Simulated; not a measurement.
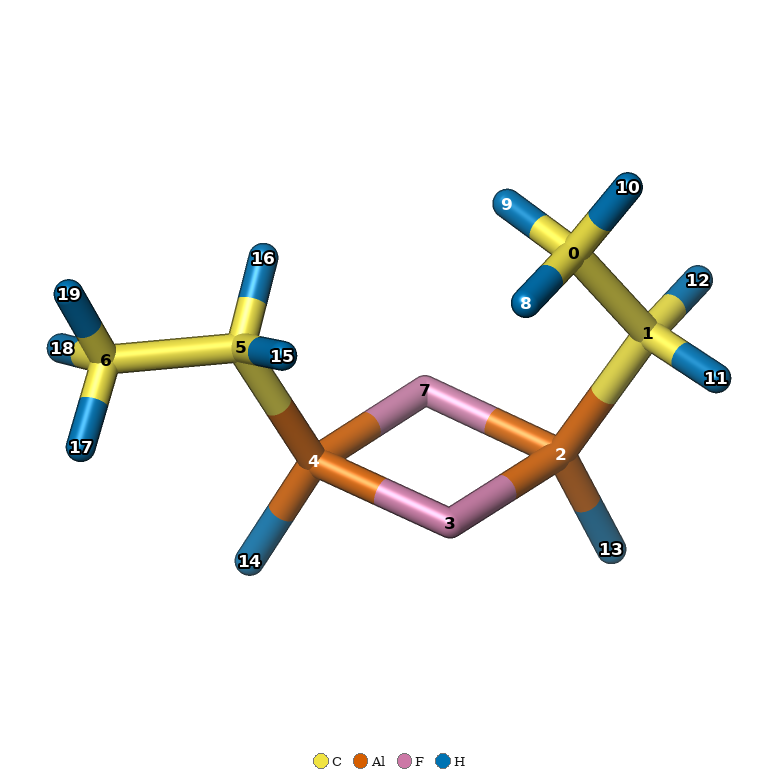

Starting geometry of the run. Atoms are numbered from 0, in the order of the input.

Input file:

```yaml
crystal:
  periodic: [false, false, false]
  atoms:
    - {symbol: C, position_ang: [2.401222, -0.102167, 0.444050]}
    - {symbol: C, position_ang: [2.510181, -1.036067, -0.762913]}
    - {symbol: Al, position_ang: [0.839349, -1.424484, -1.679478]}
    - {symbol: F, position_ang: [-0.491316, -1.757372, -0.463276]}
    - {symbol: Al, position_ang: [-1.491161, -0.233653, -0.669630]}
    - {symbol: C, position_ang: [-1.357698, 0.925299, 0.891575]}
    - {symbol: C, position_ang: [-2.688476, 1.518237, 1.360703]}
    - {symbol: F, position_ang: [-0.150987, 0.105813, -1.874805]}
    - {symbol: H, position_ang: [1.741846, -0.511702, 1.214318]}
    - {symbol: H, position_ang: [1.996165, 0.874417, 0.164751]}
    - {symbol: H, position_ang: [3.372076, 0.076639, 0.915451]}
    - {symbol: H, position_ang: [2.960958, -1.990160, -0.460045]}
    - {symbol: H, position_ang: [3.211891, -0.620043, -1.497580]}
    - {symbol: H, position_ang: [0.623168, -2.342326, -2.943497]}
    - {symbol: H, position_ang: [-2.805278, -0.595446, -1.464549]}
    - {symbol: H, position_ang: [-0.891874, 0.358496, 1.707284]}
    - {symbol: H, position_ang: [-0.647074, 1.730642, 0.667699]}
    - {symbol: H, position_ang: [-3.407143, 0.739450, 1.630774]}
    - {symbol: H, position_ang: [-3.160164, 2.123726, 0.581720]}
    - {symbol: H, position_ang: [-2.565685, 2.160730, 2.237450]}
basis:
  gaussian: {orbitals: "6-31G*"}
hamiltonian: {xc: {name: PBE}}
md: {timestep: 0.5 fs, n_steps: 50, ensemble: nve, temperature: 500, initial_velocities: maxwell_boltzmann, seed: 843}
```

It was started with:

```sh
dft run in.yaml --threads 2 --pin off --events-out ev --progress --plain --max-ram 22528MiB --backend cpu
```

What the program printed (its end):

```
mean field -22956.23980819 eV, -843.6262526529 hartree, gradient 1.1e-5 eV, S^2 0.000000; 0 other end points of the search recorded, 0 dependent functions left out
the calculation of the forces begins
reference -22956.23986465 eV, -843.6262547278 hartree; 40, 40 occupied and 112, 112 virtual orbitals, 1868 factors
1868 factors; their error is unknown
mean field -22956.23980819 eV, -843.6262526529 hartree, gradient 3.7e-5 eV, S^2 0.000000; 1 other end points of the search recorded, 0 dependent functions left out
the calculation of the forces begins
reference -22956.23986465 eV, -843.6262547278 hartree; 40, 40 occupied and 112, 112 virtual orbitals, 1868 factors
md step    50: t =    25.00 fs  T =   248.1 K  F+E_penalty+E_count = -22956.23980819 eV  E_kin = 0.577230 eV  conserved = -22955.66257848 eV  (31 SCF iters)
Total energy: -22956.23986465 eV, -843.6262547278 hartree
Atom 0 at     2.543136    -0.052018     0.363582 Å, force    -2.506228     0.511131    -1.720675 eV/Å
Atom 1 at     2.581431    -1.109414    -0.712380 Å, force    -0.244958     0.716209    -1.940129 eV/Å
Atom 2 at     0.865325    -1.451814    -1.686208 Å, force    -0.237910     0.247692     0.337397 eV/Å
Atom 3 at    -0.470982    -1.858353    -0.407608 Å, force    -0.268017     0.883470    -0.846508 eV/Å
Atom 4 at    -1.570790    -0.210898    -0.745518 Å, force     0.408103    -0.464391     0.179825 eV/Å
Atom 5 at    -1.429923     0.917539     0.864006 Å, force    -1.350965     0.675229     0.073222 eV/Å
Atom 6 at    -2.766884     1.564943     1.460461 Å, force    -0.161955    -1.973492     0.390518 eV/Å
Atom 7 at    -0.136507     0.176289    -1.826536 Å, force     0.264522    -0.449051     0.010773 eV/Å
Atom 8 at     1.770977    -0.323636     1.058019 Å, force    -0.605812    -0.154776     1.031266 eV/Å
Atom 9 at     2.217752     0.919370    -0.050969 Å, force     0.246304     0.133432     0.087443 eV/Å
Atom 10 at     3.443075     0.043053     0.855144 Å, force     2.493371     0.422273     1.413848 eV/Å
Atom 11 at     2.901419    -2.016517    -0.251453 Å, force     0.592593    -1.342266     0.246919 eV/Å
Atom 12 at     3.327108    -0.825338    -1.517861 Å, force    -0.288382    -0.394231     0.579823 eV/Å
Atom 13 at     0.619459    -2.187158    -3.120339 Å, force     0.051999     0.069050     0.415138 eV/Å
Atom 14 at    -2.816500    -0.469975    -1.737660 Å, force     0.140544    -0.129157     0.220048 eV/Å
Atom 15 at    -0.917395     0.386704     1.680251 Å, force     0.263735    -0.008462    -0.013194 eV/Å
Atom 16 at    -0.814096     1.807391     0.562806 Å, force     0.033464    -0.531083     0.256435 eV/Å
Atom 17 at    -3.644763     0.864495     1.795669 Å, force     1.292592     0.651517    -1.233160 eV/Å
Atom 18 at    -3.119550     2.355222     0.799754 Å, force    -0.399619     0.228083    -0.084339 eV/Å
Atom 19 at    -2.503711     1.960573     2.429446 Å, force     0.276616     0.908824     0.595351 eV/Å
Dipole moment:     0.113900     0.115060     0.242003 e Å
```

The run converged.

Timing: the calculation behind this (20 atoms in its input) took 3 min of wall time on 2 threads of AMD EPYC 7R13. The host was shared, and the program was a development build.
